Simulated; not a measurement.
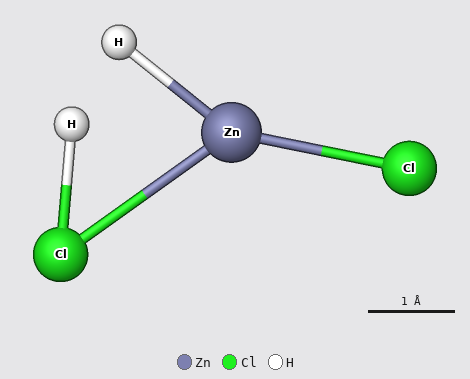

Figure 1. The starting structure (ball-and-stick view, seen on its broad side). Sticks mark near contacts. Bond lengths as drawn: Cl–H 1.53 Å, Cl–Zn 2.11 to 2.46 Å and H–Zn 1.68 Å.

**Molecular dynamics of ZnH$_{2}$Cl$_{2}$ (part 1 of 3)**

System: ZnH$_{2}$Cl$_{2}$.
Method: RKS BHLYP-D4/def2-SVP.

It belongs to a series of runs on one base structure; here: dynamics from the highest image of the converged band.

**Input**
```yaml
crystal:
  periodic: [false, false, false]
  atoms:
    - { symbol: Zn, position_ang: [-0.615875, -1.0e-06, -0.132442] }
    - { symbol: Cl, position_ang: [0.190661, 1.0e-06, 2.186684] }
    - { symbol: Cl, position_ang: [0.378201, 1.0e-06, -1.998895] }
    - { symbol: H, position_ang: [-2.001145, -1.0e-06, 0.821484] }
    - { symbol: H, position_ang: [-1.236741, 0.0, 1.626569] }
basis:
  gaussian: { orbitals: def2-SVP }
hamiltonian:
  xc: { name: BHLYP }
  dispersion: d4
md:
  timestep: 0.5
  n_steps: 200
  ensemble: nve
  temperature: 100.0
  initial_velocities: maxwell_boltzmann
  seed: 3702
```

Run as:
```bash
dft run input.yaml --threads 1 --pin off --max-ram 2048MiB --backend cpu --events-out ev --progress --plain --runs-dir out
```

**Output**
```
Engine: dft, aarch64-unknown-linux-gnu
Functional definition: BHLYP
  parameter a = 0.5
  exchange = (1 - a)*b88_x + a*exact_x
  correlation = lyp_c
768 factors; integrals over basis functions are off by at most 3.6e-4 eV
mean field evaluation 1: about -73480.9747 eV, gradient 2.6e1 eV
mean field evaluation 2: about -73481.1163 eV, gradient 2.8e1 eV
mean field evaluation 4: about -73482.3984 eV, gradient 6.5e-1 eV
mean field evaluation 8: about -73482.5251 eV, gradient 4.2e-2 eV
mean field evaluation 16: about -73482.5251 eV, gradient 2.0e-5 eV
mean field -73482.52513663 eV, -2700.4329905269 hartree, gradient 2.0e-5 eV, S^2 0.000000; 0 other end points of the search recorded, 0 dependent functions left out
the calculation of the forces begins
reference -73482.52528718 eV, -2700.4329960593 hartree; 33, 33 occupied and 44, 44 virtual orbitals, 768 factors
md step     0: t =     0.00 fs  T =   100.0 K  F+E_penalty+E_count = -73482.66643689 eV  E_kin = 0.038778 eV  conserved = -73482.62765889 eV  (28 SCF iters)
these checks for a lower state are left out or cut short: starts, cluster_reference, orbital_swaps, neighbouring_geometries, increment
768 factors; integrals over basis functions are off by at most 3.6e-4 eV
mean field -73482.52512642 eV, -2700.4329901515 hartree, gradient 1.4e-5 eV, S^2 0.000000; 0 other end points of the search recorded, 0 dependent functions left out
the calculation of the forces begins
reference -73482.52527704 eV, -2700.4329956867 hartree; 33, 33 occupied and 44, 44 virtual orbitals, 768 factors
md step     1: t =     0.50 fs  T =    99.7 K  F+E_penalty+E_count = -73482.66633795 eV  E_kin = 0.038680 eV  conserved = -73482.62765801 eV  (25 SCF iters)
[... from here on the SCF iterations and repeated set-up lines of each step are left out, up to the last step ...]
md step     2: t =     1.00 fs  T =    98.5 K  F+E_penalty+E_count = -73482.66584919 eV  E_kin = 0.038194 eV  conserved = -73482.62765486 eV  (25 SCF iters)
md step     3: t =     1.50 fs  T =    96.4 K  F+E_penalty+E_count = -73482.66501469 eV  E_kin = 0.037364 eV  conserved = -73482.62765030 eV  (25 SCF iters)
md step     4: t =     2.00 fs  T =    93.5 K  F+E_penalty+E_count = -73482.66390457 eV  E_kin = 0.036260 eV  conserved = -73482.62764447 eV  (25 SCF iters)
md step     5: t =     2.50 fs  T =    90.2 K  F+E_penalty+E_count = -73482.66260988 eV  E_kin = 0.034972 eV  conserved = -73482.62763782 eV  (25 SCF iters)
md step     6: t =     3.00 fs  T =    86.7 K  F+E_penalty+E_count = -73482.66123537 eV  E_kin = 0.033604 eV  conserved = -73482.62763090 eV  (25 SCF iters)
md step     7: t =     3.50 fs  T =    83.2 K  F+E_penalty+E_count = -73482.65989212 eV  E_kin = 0.032268 eV  conserved = -73482.62762397 eV  (25 SCF iters)
md step     8: t =     4.00 fs  T =    80.1 K  F+E_penalty+E_count = -73482.65869131 eV  E_kin = 0.031074 eV  conserved = -73482.62761733 eV  (25 SCF iters)
md step     9: t =     4.50 fs  T =    77.7 K  F+E_penalty+E_count = -73482.65773886 eV  E_kin = 0.030128 eV  conserved = -73482.62761125 eV  (25 SCF iters)
md step    10: t =     5.00 fs  T =    76.1 K  F+E_penalty+E_count = -73482.65713139 eV  E_kin = 0.029526 eV  conserved = -73482.62760589 eV  (25 SCF iters)
md step    11: t =     5.50 fs  T =    75.7 K  F+E_penalty+E_count = -73482.65695402 eV  E_kin = 0.029353 eV  conserved = -73482.62760142 eV  (26 SCF iters)
md step    12: t =     6.00 fs  T =    76.5 K  F+E_penalty+E_count = -73482.65727937 eV  E_kin = 0.029682 eV  conserved = -73482.62759760 eV  (24 SCF iters)
md step    13: t =     6.50 fs  T =    78.8 K  F+E_penalty+E_count = -73482.65816927 eV  E_kin = 0.030575 eV  conserved = -73482.62759432 eV  (25 SCF iters)
md step    14: t =     7.00 fs  T =    82.7 K  F+E_penalty+E_count = -73482.65967711 eV  E_kin = 0.032086 eV  conserved = -73482.62759135 eV  (25 SCF iters)
md step    15: t =     7.50 fs  T =    88.4 K  F+E_penalty+E_count = -73482.66185192 eV  E_kin = 0.034263 eV  conserved = -73482.62758848 eV  (25 SCF iters)
md step    16: t =     8.00 fs  T =    95.8 K  F+E_penalty+E_count = -73482.66474273 eV  E_kin = 0.037157 eV  conserved = -73482.62758524 eV  (25 SCF iters)
md step    17: t =     8.50 fs  T =   105.3 K  F+E_penalty+E_count = -73482.66840423 eV  E_kin = 0.040823 eV  conserved = -73482.62758150 eV  (25 SCF iters)
md step    18: t =     9.00 fs  T =   116.9 K  F+E_penalty+E_count = -73482.67290081 eV  E_kin = 0.045324 eV  conserved = -73482.62757711 eV  (25 SCF iters)
md step    19: t =     9.50 fs  T =   130.8 K  F+E_penalty+E_count = -73482.67830960 eV  E_kin = 0.050737 eV  conserved = -73482.62757227 eV  (25 SCF iters)
md step    20: t =    10.00 fs  T =   147.4 K  F+E_penalty+E_count = -73482.68471963 eV  E_kin = 0.057152 eV  conserved = -73482.62756733 eV  (25 SCF iters)
md step    21: t =    10.50 fs  T =   166.8 K  F+E_penalty+E_count = -73482.69222633 eV  E_kin = 0.064663 eV  conserved = -73482.62756337 eV  (25 SCF iters)
md step    22: t =    11.00 fs  T =   189.2 K  F+E_penalty+E_count = -73482.70091761 eV  E_kin = 0.073355 eV  conserved = -73482.62756221 eV  (27 SCF iters)
md step    23: t =    11.50 fs  T =   214.8 K  F+E_penalty+E_count = -73482.71084958 eV  E_kin = 0.083283 eV  conserved = -73482.62756659 eV  (25 SCF iters)
md step    24: t =    12.00 fs  T =   243.5 K  F+E_penalty+E_count = -73482.72200913 eV  E_kin = 0.094429 eV  conserved = -73482.62757992 eV  (26 SCF iters)
md step    25: t =    12.50 fs  T =   275.0 K  F+E_penalty+E_count = -73482.73426468 eV  E_kin = 0.106658 eV  conserved = -73482.62760636 eV  (32 SCF iters)
md step    26: t =    13.00 fs  T =   308.6 K  F+E_penalty+E_count = -73482.74730932 eV  E_kin = 0.119659 eV  conserved = -73482.62765001 eV  (32 SCF iters, 3 dispersion substeps)
md step    27: t =    13.50 fs  T =   342.7 K  F+E_penalty+E_count = -73482.76060833 eV  E_kin = 0.132897 eV  conserved = -73482.62771176 eV  (32 SCF iters, 3 dispersion substeps)
md step    28: t =    14.00 fs  T =   375.5 K  F+E_penalty+E_count = -73482.77338595 eV  E_kin = 0.145596 eV  conserved = -73482.62779039 eV  (32 SCF iters, 3 dispersion substeps)
md step    29: t =    14.50 fs  T =   404.4 K  F+E_penalty+E_count = -73482.78467508 eV  E_kin = 0.156801 eV  conserved = -73482.62787408 eV  (31 SCF iters, 3 dispersion substeps)
md step    30: t =    15.00 fs  T =   426.9 K  F+E_penalty+E_count = -73482.79349173 eV  E_kin = 0.165549 eV  conserved = -73482.62794233 eV  (31 SCF iters, 3 dispersion substeps)
md step    31: t =    15.50 fs  T =   441.4 K  F+E_penalty+E_count = -73482.79914108 eV  E_kin = 0.171174 eV  conserved = -73482.62796691 eV  (32 SCF iters, 3 dispersion substeps)
md step    32: t =    16.00 fs  T =   447.9 K  F+E_penalty+E_count = -73482.80161845 eV  E_kin = 0.173696 eV  conserved = -73482.62792228 eV  (32 SCF iters, 3 dispersion substeps)
md step    33: t =    16.50 fs  T =   449.1 K  F+E_penalty+E_count = -73482.80195590 eV  E_kin = 0.174155 eV  conserved = -73482.62780121 eV  (32 SCF iters, 3 dispersion substeps)
md step    34: t =    17.00 fs  T =   450.4 K  F+E_penalty+E_count = -73482.80228180 eV  E_kin = 0.174652 eV  conserved = -73482.62762989 eV  (32 SCF iters, 3 dispersion substeps)
md step    35: t =    17.50 fs  T =   458.8 K  F+E_penalty+E_count = -73482.80538366 eV  E_kin = 0.177915 eV  conserved = -73482.62746900 eV  (32 SCF iters, 3 dispersion substeps)
md step    36: t =    18.00 fs  T =   480.7 K  F+E_penalty+E_count = -73482.81377943 eV  E_kin = 0.186388 eV  conserved = -73482.62739114 eV  (24 SCF iters, 3 dispersion substeps)
md step    37: t =    18.50 fs  T =   518.8 K  F+E_penalty+E_count = -73482.82864153 eV  E_kin = 0.201199 eV  conserved = -73482.62744267 eV  (25 SCF iters, 3 dispersion substeps)
md step    38: t =    19.00 fs  T =   571.2 K  F+E_penalty+E_count = -73482.84913173 eV  E_kin = 0.221517 eV  conserved = -73482.62761475 eV  (25 SCF iters, 3 dispersion substeps)
md step    39: t =    19.50 fs  T =   631.1 K  F+E_penalty+E_count = -73482.87255681 eV  E_kin = 0.244710 eV  conserved = -73482.62784672 eV  (30 SCF iters, 3 dispersion substeps)
md step    40: t =    20.00 fs  T =   689.1 K  F+E_penalty+E_count = -73482.89529109 eV  E_kin = 0.267232 eV  conserved = -73482.62805916 eV  (32 SCF iters, 3 dispersion substeps)
md step    41: t =    20.50 fs  T =   737.0 K  F+E_penalty+E_count = -73482.91398754 eV  E_kin = 0.285796 eV  conserved = -73482.62819111 eV  (27 SCF iters, 3 dispersion substeps)
md step    42: t =    21.00 fs  T =   769.3 K  F+E_penalty+E_count = -73482.92652592 eV  E_kin = 0.298307 eV  conserved = -73482.62821919 eV  (32 SCF iters, 3 dispersion substeps)
md step    43: t =    21.50 fs  T =   784.6 K  F+E_penalty+E_count = -73482.93240030 eV  E_kin = 0.304246 eV  conserved = -73482.62815454 eV  (32 SCF iters, 3 dispersion substeps)
md step    44: t =    22.00 fs  T =   785.4 K  F+E_penalty+E_count = -73482.93257404 eV  E_kin = 0.304546 eV  conserved = -73482.62802797 eV  (32 SCF iters, 3 dispersion substeps)
md step    45: t =    22.50 fs  T =   776.6 K  F+E_penalty+E_count = -73482.92901509 eV  E_kin = 0.301140 eV  conserved = -73482.62787493 eV  (30 SCF iters, 3 dispersion substeps)
md step    46: t =    23.00 fs  T =   764.4 K  F+E_penalty+E_count = -73482.92413716 eV  E_kin = 0.296410 eV  conserved = -73482.62772756 eV  (31 SCF iters, 3 dispersion substeps)
md step    47: t =    23.50 fs  T =   754.7 K  F+E_penalty+E_count = -73482.92028672 eV  E_kin = 0.292677 eV  conserved = -73482.62761012 eV  (24 SCF iters, 3 dispersion substeps)
md step    48: t =    24.00 fs  T =   752.5 K  F+E_penalty+E_count = -73482.91933766 eV  E_kin = 0.291797 eV  conserved = -73482.62754071 eV  (25 SCF iters, 3 dispersion substeps)
md step    49: t =    24.50 fs  T =   760.4 K  F+E_penalty+E_count = -73482.92239346 eV  E_kin = 0.294862 eV  conserved = -73482.62753121 eV  (25 SCF iters, 3 dispersion substeps)
md step    50: t =    25.00 fs  T =   778.8 K  F+E_penalty+E_count = -73482.92959513 eV  E_kin = 0.302008 eV  conserved = -73482.62758690 eV  (24 SCF iters, 3 dispersion substeps)
md step    51: t =    25.50 fs  T =   805.5 K  F+E_penalty+E_count = -73482.94004588 eV  E_kin = 0.312342 eV  conserved = -73482.62770362 eV  (30 SCF iters, 3 dispersion substeps)
md step    52: t =    26.00 fs  T =   835.6 K  F+E_penalty+E_count = -73482.95189576 eV  E_kin = 0.324032 eV  conserved = -73482.62786337 eV  (30 SCF iters, 3 dispersion substeps)
md step    53: t =    26.50 fs  T =   862.9 K  F+E_penalty+E_count = -73482.96265121 eV  E_kin = 0.334621 eV  conserved = -73482.62803062 eV  (31 SCF iters, 3 dispersion substeps)
md step    54: t =    27.00 fs  T =   880.9 K  F+E_penalty+E_count = -73482.96975851 eV  E_kin = 0.341607 eV  conserved = -73482.62815150 eV  (30 SCF iters, 3 dispersion substeps)
md step    55: t =    27.50 fs  T =   885.2 K  F+E_penalty+E_count = -73482.97143458 eV  E_kin = 0.343269 eV  conserved = -73482.62816589 eV  (31 SCF iters, 3 dispersion substeps)
md step    56: t =    28.00 fs  T =   875.5 K  F+E_penalty+E_count = -73482.96754828 eV  E_kin = 0.339510 eV  conserved = -73482.62803818 eV  (31 SCF iters, 3 dispersion substeps)
md step    57: t =    28.50 fs  T =   857.1 K  F+E_penalty+E_count = -73482.96013524 eV  E_kin = 0.332350 eV  conserved = -73482.62778542 eV  (30 SCF iters, 3 dispersion substeps)
md step    58: t =    29.00 fs  T =   839.6 K  F+E_penalty+E_count = -73482.95308205 eV  E_kin = 0.325586 eV  conserved = -73482.62749627 eV  (31 SCF iters, 3 dispersion substeps)
md step    59: t =    29.50 fs  T =   834.1 K  F+E_penalty+E_count = -73482.95076196 eV  E_kin = 0.323459 eV  conserved = -73482.62730290 eV  (31 SCF iters, 3 dispersion substeps)
md step    60: t =    30.00 fs  T =   847.8 K  F+E_penalty+E_count = -73482.95606266 eV  E_kin = 0.328753 eV  conserved = -73482.62730919 eV  (27 SCF iters, 3 dispersion substeps)
md step    61: t =    30.50 fs  T =   880.2 K  F+E_penalty+E_count = -73482.96885366 eV  E_kin = 0.341327 eV  conserved = -73482.62752664 eV  (30 SCF iters, 3 dispersion substeps)
md step    62: t =    31.00 fs  T =   923.2 K  F+E_penalty+E_count = -73482.98585405 eV  E_kin = 0.357994 eV  conserved = -73482.62785974 eV  (30 SCF iters, 3 dispersion substeps)
md step    63: t =    31.50 fs  T =   964.1 K  F+E_penalty+E_count = -73483.00203556 eV  E_kin = 0.373865 eV  conserved = -73482.62817009 eV  (30 SCF iters, 3 dispersion substeps)
md step    64: t =    32.00 fs  T =   991.1 K  F+E_penalty+E_count = -73483.01269264 eV  E_kin = 0.384342 eV  conserved = -73482.62835069 eV  (31 SCF iters, 3 dispersion substeps)
md step    65: t =    32.50 fs  T =   997.3 K  F+E_penalty+E_count = -73483.01507875 eV  E_kin = 0.386714 eV  conserved = -73482.62836512 eV  (31 SCF iters, 3 dispersion substeps)
md step    66: t =    33.00 fs  T =   981.9 K  F+E_penalty+E_count = -73483.00900407 eV  E_kin = 0.380764 eV  conserved = -73482.62823972 eV  (31 SCF iters, 3 dispersion substeps)
md step    67: t =    33.50 fs  T =   950.1 K  F+E_penalty+E_count = -73482.99647648 eV  E_kin = 0.368444 eV  conserved = -73482.62803223 eV  (32 SCF iters, 3 dispersion substeps)
md step    68: t =    34.00 fs  T =   910.4 K  F+E_penalty+E_count = -73482.98083081 eV  E_kin = 0.353028 eV  conserved = -73482.62780260 eV  (32 SCF iters, 3 dispersion substeps)
md step    69: t =    34.50 fs  T =   872.1 K  F+E_penalty+E_count = -73482.96577921 eV  E_kin = 0.338180 eV  conserved = -73482.62759917 eV  (32 SCF iters, 3 dispersion substeps)
md step    70: t =    35.00 fs  T =   843.7 K  F+E_penalty+E_count = -73482.95462254 eV  E_kin = 0.327167 eV  conserved = -73482.62745575 eV  (24 SCF iters, 3 dispersion substeps)
md step    71: t =    35.50 fs  T =   831.1 K  F+E_penalty+E_count = -73482.94969032 eV  E_kin = 0.322297 eV  conserved = -73482.62739297 eV  (24 SCF iters, 3 dispersion substeps)
md step    72: t =    36.00 fs  T =   837.0 K  F+E_penalty+E_count = -73482.95199329 eV  E_kin = 0.324573 eV  conserved = -73482.62742061 eV  (24 SCF iters, 3 dispersion substeps)
md step    73: t =    36.50 fs  T =   860.1 K  F+E_penalty+E_count = -73482.96106367 eV  E_kin = 0.333526 eV  conserved = -73482.62753732 eV  (24 SCF iters, 3 dispersion substeps)
md step    74: t =    37.00 fs  T =   895.5 K  F+E_penalty+E_count = -73482.97499528 eV  E_kin = 0.347269 eV  conserved = -73482.62772660 eV  (31 SCF iters, 3 dispersion substeps)
md step    75: t =    37.50 fs  T =   935.5 K  F+E_penalty+E_count = -73482.99073830 eV  E_kin = 0.362787 eV  conserved = -73482.62795134 eV  (32 SCF iters, 3 dispersion substeps)
md step    76: t =    38.00 fs  T =   971.1 K  F+E_penalty+E_count = -73483.00471426 eV  E_kin = 0.376561 eV  conserved = -73482.62815308 eV  (32 SCF iters, 3 dispersion substeps)
md step    77: t =    38.50 fs  T =   994.1 K  F+E_penalty+E_count = -73483.01375024 eV  E_kin = 0.385489 eV  conserved = -73482.62826136 eV  (32 SCF iters, 3 dispersion substeps)
md step    78: t =    39.00 fs  T =  1000.4 K  F+E_penalty+E_count = -73483.01616939 eV  E_kin = 0.387951 eV  conserved = -73482.62821815 eV  (31 SCF iters, 3 dispersion substeps)
md step    79: t =    39.50 fs  T =   991.9 K  F+E_penalty+E_count = -73483.01264398 eV  E_kin = 0.384628 eV  conserved = -73482.62801593 eV  (26 SCF iters, 3 dispersion substeps)
md step    80: t =    40.00 fs  T =   976.2 K  F+E_penalty+E_count = -73483.00625735 eV  E_kin = 0.378533 eV  conserved = -73482.62772479 eV  (32 SCF iters, 3 dispersion substeps)
md step    81: t =    40.50 fs  T =   964.3 K  F+E_penalty+E_count = -73483.00140139 eV  E_kin = 0.373923 eV  conserved = -73482.62747843 eV  (30 SCF iters, 3 dispersion substeps)
md step    82: t =    41.00 fs  T =   965.4 K  F+E_penalty+E_count = -73483.00176234 eV  E_kin = 0.374357 eV  conserved = -73482.62740563 eV  (24 SCF iters, 3 dispersion substeps)
md step    83: t =    41.50 fs  T =   982.2 K  F+E_penalty+E_count = -73483.00840880 eV  E_kin = 0.380860 eV  conserved = -73482.62754864 eV  (25 SCF iters, 3 dispersion substeps)
md step    84: t =    42.00 fs  T =  1009.2 K  F+E_penalty+E_count = -73483.01916760 eV  E_kin = 0.391334 eV  conserved = -73482.62783368 eV  (32 SCF iters, 3 dispersion substeps)
md step    85: t =    42.50 fs  T =  1035.6 K  F+E_penalty+E_count = -73483.02970765 eV  E_kin = 0.401587 eV  conserved = -73482.62812073 eV  (34 SCF iters, 3 dispersion substeps)
md step    86: t =    43.00 fs  T =  1050.4 K  F+E_penalty+E_count = -73483.03561911 eV  E_kin = 0.407330 eV  conserved = -73482.62828909 eV  (34 SCF iters, 3 dispersion substeps)
md step    87: t =    43.50 fs  T =  1046.9 K  F+E_penalty+E_count = -73483.03425838 eV  E_kin = 0.405969 eV  conserved = -73482.62828939 eV  (35 SCF iters, 3 dispersion substeps)
md step    88: t =    44.00 fs  T =  1024.8 K  F+E_penalty+E_count = -73483.02554852 eV  E_kin = 0.397404 eV  conserved = -73482.62814455 eV  (34 SCF iters, 3 dispersion substeps)
md step    89: t =    44.50 fs  T =   989.7 K  F+E_penalty+E_count = -73483.01168648 eV  E_kin = 0.383770 eV  conserved = -73482.62791686 eV  (35 SCF iters, 3 dispersion substeps)
md step    90: t =    45.00 fs  T =   950.4 K  F+E_penalty+E_count = -73482.99621220 eV  E_kin = 0.368538 eV  conserved = -73482.62767461 eV  (34 SCF iters, 3 dispersion substeps)
md step    91: t =    45.50 fs  T =   916.7 K  F+E_penalty+E_count = -73482.98294293 eV  E_kin = 0.355470 eV  conserved = -73482.62747260 eV  (35 SCF iters, 3 dispersion substeps)
md step    92: t =    46.00 fs  T =   896.7 K  F+E_penalty+E_count = -73482.97508767 eV  E_kin = 0.347740 eV  conserved = -73482.62734751 eV  (25 SCF iters, 3 dispersion substeps)
md step    93: t =    46.50 fs  T =   895.7 K  F+E_penalty+E_count = -73482.97464643 eV  E_kin = 0.347328 eV  conserved = -73482.62731828 eV  (25 SCF iters, 3 dispersion substeps)
md step    94: t =    47.00 fs  T =   914.7 K  F+E_penalty+E_count = -73482.98208753 eV  E_kin = 0.354698 eV  conserved = -73482.62738953 eV  (26 SCF iters, 3 dispersion substeps)
md step    95: t =    47.50 fs  T =   950.8 K  F+E_penalty+E_count = -73482.99626486 eV  E_kin = 0.368711 eV  conserved = -73482.62755355 eV  (25 SCF iters, 3 dispersion substeps)
md step    96: t =    48.00 fs  T =   997.4 K  F+E_penalty+E_count = -73483.01456130 eV  E_kin = 0.386775 eV  conserved = -73482.62778655 eV  (27 SCF iters, 3 dispersion substeps)
md step    97: t =    48.50 fs  T =  1045.0 K  F+E_penalty+E_count = -73483.03329511 eV  E_kin = 0.405249 eV  conserved = -73482.62804589 eV  (34 SCF iters, 3 dispersion substeps)
md step    98: t =    49.00 fs  T =  1083.5 K  F+E_penalty+E_count = -73483.04843210 eV  E_kin = 0.420164 eV  conserved = -73482.62826851 eV  (34 SCF iters, 3 dispersion substeps)
md step    99: t =    49.50 fs  T =  1104.3 K  F+E_penalty+E_count = -73483.05659828 eV  E_kin = 0.428218 eV  conserved = -73482.62838018 eV  (34 SCF iters, 3 dispersion substeps)
md step   100: t =    50.00 fs  T =  1103.5 K  F+E_penalty+E_count = -73483.05622487 eV  E_kin = 0.427903 eV  conserved = -73482.62832165 eV  (35 SCF iters, 3 dispersion substeps)
md step   101: t =    50.50 fs  T =  1083.9 K  F+E_penalty+E_count = -73483.04841325 eV  E_kin = 0.420326 eV  conserved = -73482.62808705 eV  (34 SCF iters, 3 dispersion substeps)
md step   102: t =    51.00 fs  T =  1055.2 K  F+E_penalty+E_count = -73483.03694275 eV  E_kin = 0.409188 eV  conserved = -73482.62775454 eV  (34 SCF iters, 3 dispersion substeps)
md step   103: t =    51.50 fs  T =  1030.3 K  F+E_penalty+E_count = -73483.02701829 eV  E_kin = 0.399549 eV  conserved = -73482.62746950 eV  (34 SCF iters, 3 dispersion substeps)
md step   104: t =    52.00 fs  T =  1020.4 K  F+E_penalty+E_count = -73483.02304442 eV  E_kin = 0.395673 eV  conserved = -73482.62737129 eV  (26 SCF iters, 3 dispersion substeps)
md step   105: t =    52.50 fs  T =  1029.0 K  F+E_penalty+E_count = -73483.02653504 eV  E_kin = 0.399031 eV  conserved = -73482.62750431 eV  (25 SCF iters, 3 dispersion substeps)
md step   106: t =    53.00 fs  T =  1051.3 K  F+E_penalty+E_count = -73483.03546873 eV  E_kin = 0.407666 eV  conserved = -73482.62780287 eV  (34 SCF iters, 3 dispersion substeps)
```

Run time: the BHLYP-D4/def2-SVP dynamics run behind this (5 atoms in its input) needed 10 min of wall time on one thread of Arm Neoverse V1, with a peak memory of 0.18 GiB. The host was shared, and the program was a development build.
